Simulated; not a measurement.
**Ti3Br: what a guessed cell relaxes into**

The task: take a trial cell of Ti3Br to zero force and stress.

Program: an electronic-structure code. Level of theory: DFT PBE, scalar-relativistic, plane waves, PAW. These are calculated values, not measurements.

## 1. The system as given

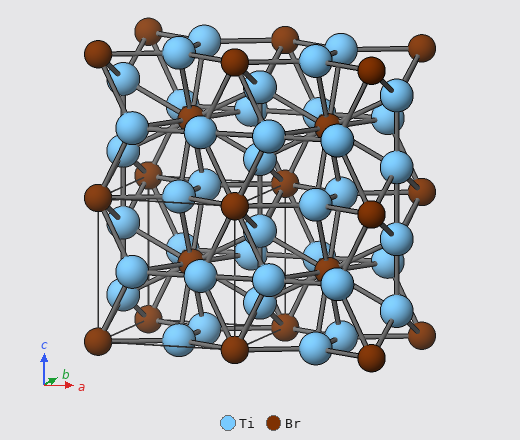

Start, viewed slightly off an axis; titanium blue, bromine brown. 2×1×2 cells are drawn. Atoms on the faces are drawn again on the opposite ones.

As a file:

```xyz
8
Lattice="5.4653 0.0000 0.0000 0.0000 5.4653 0.0000 0.0000 0.0000 5.4653" Properties=species:S:1:pos:R:3 pbc="T T T"
Ti    1.3663    0.0000    2.7327
Ti    2.7327    4.0990    0.0000
Ti    4.0990    0.0000    2.7327
Ti    2.7327    1.3663    0.0000
Ti    0.0000    2.7327    4.0990
Ti    0.0000    2.7327    1.3663
Br    0.0000    0.0000    0.0000
Br    2.7327    2.7327    2.7327
```

The cell is invented: species swapped into a database cell of Nb3Os (Pm-3n, No. 223), with Ti on the Nb sites and Br on the Os sites. Lengths come from tabulated atomic sizes and are only a guess.

## 2. Probe: one point on a coarse mesh

Contents of input.yaml:

```yaml
crystal:
  lattice:
    - [5.46530274, 0.0, 0.0]
    - [0.0, 5.46530274, 0.0]
    - [0.0, 0.0, 5.46530274]
  atoms:
    - { symbol: Ti, position: [0.25, 0.0, 0.5], spin: 1.0 }
    - { symbol: Ti, position: [0.5, 0.75, 0.0], spin: 1.0 }
    - { symbol: Ti, position: [0.75, 0.0, 0.5], spin: 1.0 }
    - { symbol: Ti, position: [0.5, 0.25, 0.0], spin: 1.0 }
    - { symbol: Ti, position: [0.0, 0.5, 0.75], spin: 1.0 }
    - { symbol: Ti, position: [0.0, 0.5, 0.25], spin: 1.0 }
    - { symbol: Br, position: [0.0, 0.0, 0.0] }
    - { symbol: Br, position: [0.5, 0.5, 0.5] }
basis:
  ecutwfc: 420
kpoints:
  mp_grid: { grid: [4, 4, 4] }
hamiltonian:
  xc: pbe
scf:
  occupations: { method: gaussian, width: 0.1 }
  lower_state_search: "off"
output:
  forces: true
  stress: true
  eigenvalues: true
  populations: true
magnetization:
  spin_polarized: true
```

Command:

```console
> dft run input.yaml --threads 1 --pin off --max-ram 2560MiB --backend cpu --events-out ev --progress --plain --runs-dir out
```

The program printed (excerpt; [...] marks lines left out):

```text
[...]
SCF converged after 21 iterations
Magnetization: 0.8353 μB (43.4176 up, 42.5824 down)
Absolute magnetization: 0.8353 μB (∫|ρ↑−ρ↓|, with the PAW one-centre terms)
Spin contamination: 0.0018 ħ² per cell (⟨S²⟩ above its minimum at these occupations)
[...]
Free energy (F): -20561.834393 eV
[...]
E sigma→0 (E₀):  -20561.795278 eV
Entropy (-TS):   -0.078230 eV (-9.779 meV/atom)
Fermi energy:    11.082087 eV
[...]
--- Forces (eV/Å), atoms counted from 1 ---
  atom   1  Ti     0.00000000    -0.00000000     0.00000000
  atom   2  Ti     0.00000000    -0.00000000     0.00000000
  atom   3  Ti     0.00000000     0.00000000     0.00000000
  atom   4  Ti    -0.00000000     0.00000000     0.00000000
  atom   5  Ti     0.00000000    -0.00000000     0.00000000
  atom   6  Ti     0.00000000    -0.00000000     0.00000000
  atom   7  Br     0.00000000     0.00000000     0.00000000
  atom   8  Br     0.00000000    -0.00000000     0.00000000
[...]
--- Stress (GPa, compression-positive) ---
      -11.198004       0.000000       0.000000
        0.000000     -11.198004      -0.000000
        0.000000      -0.000000     -11.198004
  P = ⅓ Tr σ = -11.1980 GPa (-111.980 kbar)
--- Band table (eV; the first three rows and the last of 20) ---
[...]
--- Löwdin populations: 8 sites ---
  site symbol       q [e]    m [muB]
     0     Ti     11.8054     0.1316
     1     Ti     11.8054     0.1316
     2     Ti     11.8054     0.1316
     3     Ti     11.8054     0.1316
     4     Ti     11.8054     0.1316
     5     Ti     11.8054     0.1316
     6     Br      7.0396     0.0023
     7     Br      7.0396     0.0023
  spilling = 0.012659 (of n_electrons = 86.000000)
```

It took 9 s on 1 thread of AMD EPYC 9R45 (Zen 5), shared host; peak memory 0.56 GiB.

Site by site:

```tsv
atom	moment in the atom's sphere (μB)	Löwdin electrons
Ti1	0.10	11.81
Ti2	0.10	11.81
Ti3	0.10	11.81
Ti4	0.10	11.81
Ti5	0.10	11.81
Ti6	0.10	11.81
Br7	0.01	7.04
Br8	0.01	7.04
```

The Löwdin counts miss 1.09 of the 86 electrons, which the atomic orbitals do not span, so they are no charges.

From the probe: pressure -11.2 GPa, largest force 0.00 eV/Å, gap on this mesh none (metal). A guess like this is first relaxed loosely on the coarse mesh.

## 3. A loose first relaxation

input.yaml: that of step 2 with these lines changed.

```diff
@@ -30 +30,6 @@
   spin_polarized: true
+relax:
+  adjacent_minimum: "off"
+  f_tol: 0.04
+  max_steps: 70
+  cell: { stress_tol: 0.4 }
```

Command:

```console
> dft run input.yaml --threads 1 --pin off --max-ram 2560MiB --backend cpu --events-out ev --progress --plain --runs-dir out
```

The program printed:

```text
Warning: RAYON_NUM_THREADS=1 ignored (pool sized by the plan → 1); use --threads N
Engine: dft, x86_64-unknown-linux-gnu
Pseudopotentials: kind: paw
Pseudopotential: Ti, paw, valence charge 12, recommended cutoff 420 eV (normal), Ti.paw
Pseudopotential: Br, paw, valence charge 7, recommended cutoff 420 eV (normal), Br.paw
Functional definition: PBE
  parameter kappa = 0.804
  parameter beta = 0.06672455060314922
  exchange = pbe_x(kappa = kappa, mu = beta*pi^2/3)
  correlation = pbe_c(beta = beta)
Crystal: 8 atoms, lattice volume = 163.246 Å³
Basis set: ecut = 420 eV, 3191 PW (Γ), exchange–correlation on 80×80×80 points (8 copies of the dense FFT grid, shifted against one another)
Bands: 56, of which v1, the nominal top of the filled ones, is band 43 counted from 1 (42 counted from 0)
Symmetry: 48 space group operations
Space group: Pm-3n (ITA 223), of the structure as read, at distance tolerance 5.5e-5 Å
Magnetic group: BNS 223.104 (UNI 1606), of the structure as read, at distance tolerance 5.5e-5 Å
k-points: 10 of 64
Non-local potential: Ti, projectors of the file, l = 0: 3, l = 1: 2, l = 2: 3, l = 3: 1
Non-local potential: Br, projectors of the file, l = 0: 2, l = 1: 2, l = 2: 2
PAW form: soft (Blöchl's): semilocal exchange-correlation on the pseudo side does not see the compensation charge
PAW one-centre angular grid: Ti, 590 points (default); XC on 64 Gauss nodes
PAW one-centre angular grid: Br, 110 points (default); XC on 64 Gauss nodes
Initial density: superposition of atomic densities (chi_scale 0.1, normalization cell, long waves kept (reshape's long-wave potential 0.00 eV rms))
Starting moments: Σ|m| = 6 μB on 6 of 8 sites
Initial wavefunctions: pseudopotential atomic-orbital guess
Functional: x = pbe(κ = 0.804, μ = 0.2195149727645171), c = pbe(β = 0.06672455060314922)
SCF iter   1: F=—  HF=-20571.597452 eV  |F-HF|=—  |Δ(HF+E_count)|=         —  Δρ=6.86e-2 (↑4.65e-2 ↓6.86e-2)  dr2=4.66e1  dr2_m=6.86e-1  M=4.554 μB ∫|m|=4.702 μB  β_m=0.30  ethr=3.10e-3  ⟨swp⟩=7.0  Hψ=4611  notcnv=0
preconditioner: auto → Kerker (q_TF=auto, 2.452 Å⁻¹)  [metal: Δε(μ)=0.004 eV  Ē_g=4.115 eV  σ=0.100 eV  W_gap=0.02  n_scr=32 (ndim 8)  ℏωp=17.9 eV  f_vac=0.000  D(μ)=12.63/eV (n_scr^D=146)]
spin=Collinear: Kerker preconditioning applied to the charge; magnetization (m = ρ↑ − ρ↓) channel mixes plain (no charge-response kernel on spin).
SCF iter   2: F=—  HF=-20565.325645 eV  |F-HF|=—  |Δ(HF+E_count)|=    6.27e0  Δρ=4.10e-2 (↑3.09e-2 ↓4.10e-2)  dr2=1.49e1  dr2_m=7.69e-1  M=3.618 μB ∫|m|=3.748 μB  β_m=0.30  ethr=3.10e-3  ⟨swp⟩=4.2  Hψ=2464  notcnv=0  defer=77
SCF iter   3: F=—  HF=-20562.312055 eV  |F-HF|=—  |Δ(HF+E_count)|=    3.01e0  Δρ=2.71e-2 (↑2.71e-2 ↓1.79e-2)  dr2=2.13e0  dr2_m=5.40e-1  M=3.438 μB ∫|m|=3.472 μB  β_m=0.30  ethr=3.10e-3  ⟨swp⟩=3.4  Hψ=1970  notcnv=0  defer=75
SCF iter   4: F=—  HF=-20561.767911 eV  |F-HF|=—  |Δ(HF+E_count)|=   5.44e-1  Δρ=1.76e-2 (↑1.76e-2 ↓1.35e-2)  dr2=3.07e-1  dr2_m=2.88e-1  M=3.396 μB ∫|m|=3.404 μB  β_m=0.30  ethr=2.48e-3  ⟨swp⟩=3.0  Hψ=1955  notcnv=0  defer=81
SCF iter   5: F=—  HF=-20561.758648 eV  |F-HF|=—  |Δ(HF+E_count)|=   9.26e-3  Δρ=1.26e-2 (↑1.03e-2 ↓1.26e-2)  dr2=6.76e-2  dr2_m=1.81e-1  M=3.198 μB ∫|m|=3.207 μB  β_m=0.30  ethr=3.58e-4  ⟨swp⟩=2.5  Hψ=1711  notcnv=0  defer=75
SCF iter   6: F=—  HF=-20561.774421 eV  |F-HF|=—  |Δ(HF+E_count)|=   1.58e-2  Δρ=9.93e-3 (↑8.12e-3 ↓9.93e-3)  dr2=1.23e-2  dr2_m=1.20e-1  M=3.034 μB ∫|m|=3.041 μB  β_m=0.30  ethr=7.86e-5  ⟨swp⟩=2.1  Hψ=1614  notcnv=0  defer=75
SCF iter   7: F=—  HF=-20561.790987 eV  |F-HF|=—  |Δ(HF+E_count)|=   1.66e-2  Δρ=7.27e-3 (↑7.27e-3 ↓7.18e-3)  dr2=6.74e-4  dr2_m=7.77e-2  M=2.926 μB ∫|m|=2.930 μB  β_m=0.30  ethr=1.43e-5  ⟨swp⟩=2.5  Hψ=1768  notcnv=0  defer=75
SCF iter   8: F=—  HF=-20561.802911 eV  |F-HF|=—  |Δ(HF+E_count)|=   1.19e-2  Δρ=5.83e-3 (↑5.83e-3 ↓5.77e-3)  dr2=2.02e-4  dr2_m=5.03e-2  M=2.824 μB ∫|m|=2.827 μB  β_m=0.30  ethr=7.84e-7  ⟨swp⟩=2.5  Hψ=2095  notcnv=0  defer=75
Mixer restart at iter 8: flushing history
spin-set hold released at iteration 8 (site moments contracting): the magnetisation degrees of freedom join the quasi-Newton model from the next iteration; the mixer history was flushed
SCF iter   9: F=—  HF=-20561.810907 eV  |F-HF|=—  |Δ(HF+E_count)|=   8.00e-3  Δρ=4.70e-3 (↑4.70e-3 ↓4.69e-3)  dr2=1.16e-4  dr2_m=3.30e-2  M=2.739 μB ∫|m|=2.741 μB  β_m=0.52  ethr=2.35e-7  ⟨swp⟩=2.5  Hψ=1864  notcnv=0  defer=75
SCF iter  10: F=—  HF=-20561.827054 eV  |F-HF|=—  |Δ(HF+E_count)|=   1.61e-2  Δρ=1.40e-3 (↑1.40e-3 ↓1.36e-3)  dr2=4.16e-5  dr2_m=2.84e-3  M=2.389 μB ∫|m|=2.389 μB  β_m=0.82  ethr=1.35e-7  ⟨swp⟩=3.3  Hψ=2248  notcnv=0  defer=75
SCF iter  11: F=—  HF=-20561.830590 eV  |F-HF|=—  |Δ(HF+E_count)|=   3.54e-3  Δρ=5.74e-4 (↑5.14e-4 ↓5.74e-4)  dr2=2.22e-5  dr2_m=4.38e-4  M=2.146 μB ∫|m|=2.146 μB  β_m=0.91  ethr=4.84e-8  ⟨swp⟩=3.0  Hψ=2374  notcnv=0  defer=75
SCF iter  12: F=—  HF=-20561.832923 eV  |F-HF|=—  |Δ(HF+E_count)|=   2.33e-3  Δρ=3.93e-4 (↑3.93e-4 ↓2.30e-4)  dr2=1.09e-4  dr2_m=1.30e-4  M=1.839 μB ∫|m|=1.839 μB  β_m=0.90  ethr=2.58e-8  ⟨swp⟩=3.5  Hψ=2343  notcnv=0  defer=75
SCF iter  13: F=—  HF=-20561.833517 eV  |F-HF|=—  |Δ(HF+E_count)|=   5.93e-4  Δρ=2.21e-4 (↑2.05e-4 ↓2.21e-4)  dr2=8.40e-6  dr2_m=6.46e-5  M=1.680 μB ∫|m|=1.680 μB  β_m=0.95  ethr=2.58e-8  ⟨swp⟩=3.0  Hψ=2192  notcnv=0  defer=75
SCF iter  14: F=—  HF=-20561.834150 eV  |F-HF|=—  |Δ(HF+E_count)|=   6.34e-4  Δρ=1.25e-4 (↑1.25e-4 ↓1.04e-4)  dr2=5.20e-6  dr2_m=1.86e-5  M=1.379 μB ∫|m|=1.379 μB  β_m=0.98  ethr=9.77e-9  ⟨swp⟩=4.8  Hψ=3060  notcnv=0  defer=75
SCF iter  15: F=—  HF=-20561.834351 eV  |F-HF|=—  |Δ(HF+E_count)|=   2.00e-4  Δρ=4.67e-5 (↑4.43e-5 ↓4.67e-5)  dr2=6.82e-7  dr2_m=2.97e-6  M=1.108 μB ∫|m|=1.108 μB  β_m=0.99  ethr=6.04e-9  ⟨swp⟩=4.8  Hψ=3160  notcnv=0  defer=75
SCF iter  16: F=—  HF=-20561.834374 eV  |F-HF|=—  |Δ(HF+E_count)|=   2.35e-5  Δρ=2.09e-5 (↑2.09e-5 ↓1.94e-5)  dr2=1.09e-7  dr2_m=5.83e-7  M=1.031 μB ∫|m|=1.031 μB  β_m=0.99  ethr=7.93e-10  ⟨swp⟩=3.5  Hψ=2396  notcnv=0  defer=75
SCF iter  17: F=—  HF=-20561.834385 eV  |F-HF|=—  |Δ(HF+E_count)|=   1.09e-5  Δρ=1.19e-5 (↑1.19e-5 ↓1.11e-5)  dr2=2.18e-8  dr2_m=1.93e-7  M=0.967 μB ∫|m|=0.967 μB  β_m=1.00  ethr=1.16e-10  ⟨swp⟩=14.8  Hψ=6409  notcnv=0
iter 18 did not close the SCF: its close was put off for a magnetic moment that had not settled (scf_convergence_deferred on its scf_iter line)
SCF iter  18: F=-20561.834390 eV  HF=-20561.834390 eV  |F-HF|=3.41e-8  |Δ(HF+E_count)|=   5.06e-6  Δρ=6.10e-6 (↑6.10e-6 ↓6.09e-6)  dr2=3.24e-9  dr2_m=5.44e-8  M=0.914 μB ∫|m|=0.914 μB  β_m=1.00  ethr=2.53e-11  ⟨swp⟩=8.3  Hψ=4982  notcnv=0
iter 19 did not close the SCF: its close was put off for a magnetic moment that had not settled (scf_convergence_deferred on its scf_iter line)
SCF iter  19: F=-20561.834392 eV  HF=-20561.834392 eV  |F-HF|=4.87e-9  |Δ(HF+E_count)|=   2.09e-6  Δρ=2.77e-6 (↑2.65e-6 ↓2.77e-6)  dr2=1.42e-9  dr2_m=1.04e-8  M=0.870 μB ∫|m|=0.870 μB  β_m=1.00  ethr=3.76e-12  ⟨swp⟩=3.4  Hψ=5002  notcnv=0
iter 20 did not close the SCF: its close was put off for a magnetic moment that had not settled (scf_convergence_deferred on its scf_iter line)
SCF iter  20: F=-20561.834393 eV  HF=-20561.834393 eV  |F-HF|=2.00e-10  |Δ(HF+E_count)|=   4.40e-7  Δρ=5.70e-7 (↑4.72e-7 ↓5.70e-7)  dr2=2.09e-10  dr2_m=3.46e-10  M=0.841 μB ∫|m|=0.841 μB  β_m=1.00  ethr=1.65e-12  ⟨swp⟩=2.5  Hψ=4922  notcnv=0
SCF iter  21: F=-20561.834393 eV  HF=-20561.834393 eV  |F-HF|=1.09e-11  |Δ(HF+E_count)|=   1.36e-8  Δρ=1.28e-7 (↑1.28e-7 ↓9.51e-8)  dr2=3.36e-11  dr2_m=6.15e-12  M=0.835 μB ∫|m|=0.835 μB  ethr=1.00e-12  ⟨swp⟩=1.0  Hψ=4106  notcnv=0
SCF 1 converged in 21 iterations: F = -20561.834393 eV  dr2 = 3.36e-11
relax step   1: F+E_penalty+E_count = -20561.83439268 eV  Δ(F+E_penalty+E_count) = +0.000e0 eV  max|allowed force component| = 3.777e-18 eV/Å  Δτ_max = 0.0000 Å  P = -11.198 GPa  Ω = 163.246 Å³  (21 SCF iters, dr2 threshold 1.00e-7 eV, accepted)
[... 22 lines left out ...]
relax step   2: F+E_penalty+E_count = -20562.95107432 eV  Δ(F+E_penalty+E_count) = -1.117e0 eV  max|allowed force component| = 1.475e-17 eV/Å  Δτ_max = 0.0000 Å  P = -3.246 GPa  Ω = 140.516 Å³  energy of the carried Pulay correction = +1.877e-3 eV  (10 SCF iters, dr2 threshold 8.00e-7 eV, accepted)
[... 16 lines left out ...]
relax step   3: F+E_penalty+E_count = -20562.99902557 eV  Δ(F+E_penalty+E_count) = -4.795e-2 eV  max|allowed force component| = 2.387e-17 eV/Å  Δτ_max = 0.0000 Å  P = +1.468 GPa  Ω = 132.975 Å³  energy of the carried Pulay correction = +2.564e-3 eV  (8 SCF iters, dr2 threshold 8.00e-7 eV, accepted)
[... 17 lines left out ...]
relax step   4: F+E_penalty+E_count = -20563.00836029 eV  Δ(F+E_penalty+E_count) = -9.335e-3 eV  max|allowed force component| = 2.313e-17 eV/Å  Δτ_max = 0.0000 Å  P = -0.093 GPa  Ω = 135.236 Å³  energy of the carried Pulay correction = +2.354e-3 eV  (8 SCF iters, dr2 threshold 8.00e-7 eV, accepted)
[... 12 lines left out ...]
relax step   5: F+E_penalty+E_count = -20563.00334930 eV  Δ(F+E_penalty+E_count) = +5.011e-3 eV  max|allowed force component| = 1.935e-17 eV/Å  Δτ_max = 0.0000 Å  P = -0.066 GPa  Ω = 135.236 Å³  stress off target by 6.60e-2 GPa  SCF on the basis re-selected at this cell (its energy is not comparable with the rows above)  (5 SCF iters)
basis re-selected at this cell: Δ(F+E_penalty+E_count) = +5.011e-3 eV, ΔP = +0.027 GPa vs the last step (what re-selecting the basis moved, of the pressure what is left beyond the Pulay correction that the steps carried, after the strain that the cell walked since its last selection, with what the two solves' SCF thresholds leave and, on support functions, any second-order correction that the steps lacked; it is no measure of the basis error at this ecutwfc). The dense FFT grid was sized anew with the basis: this SCF ran on 36×36×36 points, the steps before it on 40×40×40, so part of this shift can come from that change (see relax.cell in the input reference). This SCF's stress stands 6.60e-2 GPa from its target on what of the cell is left free (relax.cell.stress_tol is 4.00e-1 GPa) and its largest allowed force component is 1.94e-17 eV/Å (relax.f_tol is 4.00e-2 eV/Å): within both
SCF converged after 5 iterations
Magnetization: -0.0000 μB (43.0000 up, 43.0000 down)
Absolute magnetization: 0.0000 μB (∫|ρ↑−ρ↓|, with the PAW one-centre terms)
Spin contamination: 0.0000 ħ² per cell (⟨S²⟩ above its minimum at these occupations)
Per-site moments (μB) at R_I (Å): [(-5.47633952142174e-8, 1.0586637985080776), (-5.476339509890864e-8, 1.0586637985080776), (-5.476339515466247e-8, 1.0586637985080776), (-5.476339513820108e-8, 1.0586637985080776), (-5.476339513645336e-8, 1.0586637985080776), (-5.4763395050136604e-8, 1.0586637985080776), (5.92294956999415e-9, 1.183622109391101), (5.922949603727508e-9, 1.183622109391101)]
Free energy (F): -20563.003349 eV
Harris-Foulkes:  -20563.003349 eV  (|F-HF|=2.18e-11)
Internal energy: -20562.947051 eV  (E = F + TS)
E sigma→0 (E₀):  -20562.975200 eV
Entropy (-TS):   -0.056298 eV (-7.037 meV/atom)
Fermi energy:    13.914030 eV
--- Per-component energies (eV) ---
  E_band       = -844.354009
  E_kinetic    = 1914.131782
  E_local      = -5336.164889  (includes V_loc(G=0)·N_el)
  E_nonlocal   = 198.861026
  E_hartree    = 2189.902745
  E_xc         = -1115.381808
  E_vxc        = -942.042852  (∫ρ·V_xc dr)
  E_paw        = -10785.941711  (= ΣΔE_a)
  E_vpaw       = -1058.944225  (= ΣTr[D̂ρ^β])
  E_aug_tail   = 0.000619  (compensation charges beyond the density's cutoff)
  E_ewald      = -7628.354816
  E_smearing   = -0.056298  (= −TS)
  E_closure    = -0.000000  (closes the sum)
  Σ components = -20563.003349   (vs F -20563.003349, Δ=0.00e0)
--- Forces (eV/Å), atoms counted from 1 ---
  atom   1  Ti    -0.00000000    -0.00000000     0.00000000
  atom   2  Ti     0.00000000    -0.00000000    -0.00000000
  atom   3  Ti     0.00000000     0.00000000    -0.00000000
  atom   4  Ti    -0.00000000     0.00000000     0.00000000
  atom   5  Ti     0.00000000    -0.00000000     0.00000000
  atom   6  Ti    -0.00000000     0.00000000    -0.00000000
  atom   7  Br    -0.00000000    -0.00000000    -0.00000000
  atom   8  Br    -0.00000000     0.00000000     0.00000000
  max |Σ_I F_I| component: 1.17e-17 eV/Å
--- Stress (GPa, compression-positive) ---
       -0.065993      -0.000000       0.000000
       -0.000000      -0.065993       0.000000
        0.000000       0.000000      -0.065993
  P = ⅓ Tr σ = -0.0660 GPa (-0.660 kbar)
--- Band table (eV; the first three rows and the last of 20) ---
  k-point 0 ↑: bands = ["-42.7330", "-42.6833", "-42.6833", "-42.5380", "-42.5380", "-42.5380", "-19.4364", "-19.4364", "-19.3501", "-19.1382", "-19.1382", "-19.1382", "-18.9239", "-18.9239", "-18.9239", "-18.9146", "-18.9146", "-18.9146", "-18.8586", "-18.8586", "-18.8586", "-18.3668", "-18.3668", "-18.3668", "-4.4155", "-4.1810", "6.7633", "6.7633", "6.7633", "7.2154", "7.2154", "7.2154", "10.5456", "11.6519", "11.6519", "12.3354", "12.3354", "12.3354", "13.2453", "13.2891", "13.3831", "13.3831", "13.3831", "14.1231", "14.1231", "15.2490", "15.8579", "15.8579", "15.8579", "16.0829", "16.0829", "16.1503", "16.1503", "16.1503", "16.6192", "16.6192"]
[... 3 lines left out ...]
--- Relaxed structure (4 steps of the walk, 4 accepted, 1 SCFs on fresh bases) ---
  F+E_penalty+E_count = -20563.00334930 eV   max|allowed force component| = 1.935e-17 eV/Å   (the final SCF, on the basis selected at the relaxed cell)
  cell:  # Å, volume = 135.2360 Å³
    - [5.1329153867058315, -4.4135894558874153e-35, -2.8888949165808538e-34]
    - [-4.4135894558874153e-35, 5.1329153867058315, -1.2839532962581572e-34]
    - [-8.666684749742561e-34, -1.2839532962581572e-34, 5.1329153867058315]
  atoms:
    - { symbol: Ti, position: [0.25, 3.693694069383139e-35, 0.5] }
    - { symbol: Ti, position: [0.5, 0.7500000000000001, -1.7114880594781502e-35] }
    - { symbol: Ti, position: [0.7500000000000001, 8.282133907126166e-35, 0.5] }
    - { symbol: Ti, position: [0.5, 0.25, -2.298808358709258e-35] }
    - { symbol: Ti, position: [-5.396005249185802e-35, 0.5, 0.7500000000000001] }
    - { symbol: Ti, position: [-2.4961112717322076e-35, 0.5, 0.25] }
    - { symbol: Br, position: [2.1290360847127657e-35, 1.6013655033723172e-35, -2.886128657940365e-35] }
    - { symbol: Br, position: [0.5, 0.5, 0.5] }
--- Löwdin populations: 8 sites ---
  site symbol       q [e]    m [muB]
     0     Ti     11.8674    -0.0000
     1     Ti     11.8674    -0.0000
     2     Ti     11.8674    -0.0000
     3     Ti     11.8674    -0.0000
     4     Ti     11.8674    -0.0000
     5     Ti     11.8674    -0.0000
     6     Br      6.8490     0.0000
     7     Br      6.8490     0.0000
  spilling = 0.012761 (of n_electrons = 86.000000)
```

It took 24 s on 1 thread of AMD EPYC 9R45 (Zen 5), shared host; peak memory 0.6 GiB.

Step by step:

| step | energy from step 1 (eV/cell) | largest force component (eV/Å) | pressure (GPa) | volume (Å³) |
| --- | --- | --- | --- | --- |
| 1 | 0.0000 | 0.0000 | -11.20 | 163.25 |
| 2 | -1.1167 | 0.0000 | -3.25 | 140.52 |
| 3 | -1.1646 | 0.0000 | 1.47 | 132.98 |
| 4 | -1.1740 | 0.0000 | -0.09 | 135.24 |
| 5 | -1.1690 | 0.0000 | -0.07 | 135.24 |

Step 1 is the start. Step 5 repeats the geometry before it on a plane-wave basis chosen anew for that cell, so its energy need not be comparable with the rows above.

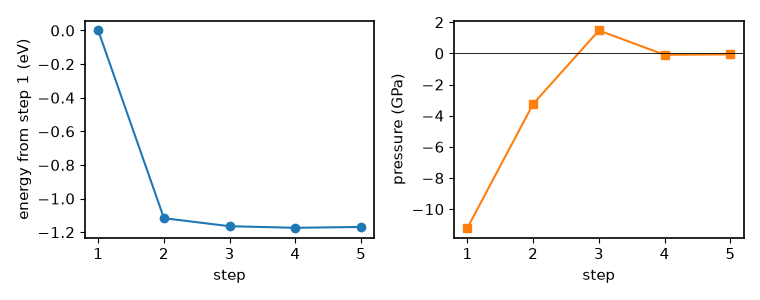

Energy and pressure along the relaxation.

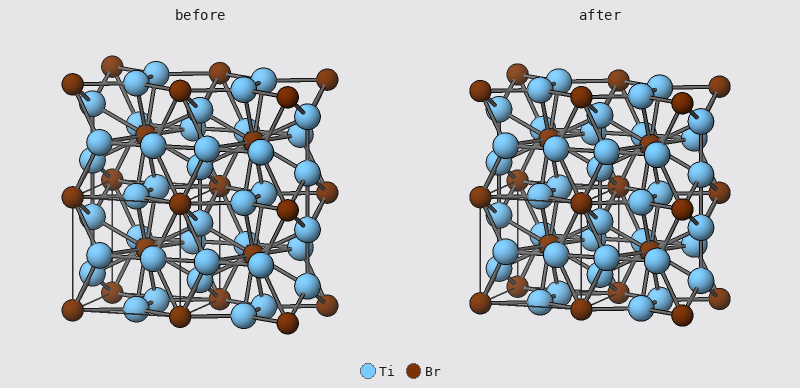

Before and after, at one scale.

|  | before | after | change |
| --- | --- | --- | --- |
| a (Å) | 5.465 | 5.133 | -6.1 % |
| b (Å) | 5.465 | 5.133 | -6.1 % |
| c (Å) | 5.465 | 5.133 | -6.1 % |
| volume (Å³/atom) | 20.41 | 16.90 | -17.2 % |
| shortest distance (Å) | 2.733 | 2.566 | -6.1 % |
| space group (0.01 Å) | Pm-3n | Pm-3n | same |

The run keeps the 48 symmetry operations of the start, so it could not have lowered the symmetry.

Site by site:

```tsv
atom	Löwdin electrons
Ti1	11.87
Ti2	11.87
Ti3	11.87
Ti4	11.87
Ti5	11.87
Ti6	11.87
Br7	6.85
Br8	6.85
```

The Löwdin counts miss 1.10 of the 86 electrons, which the atomic orbitals do not span, so they are no charges.

(Part 1 of 2 ends here.)
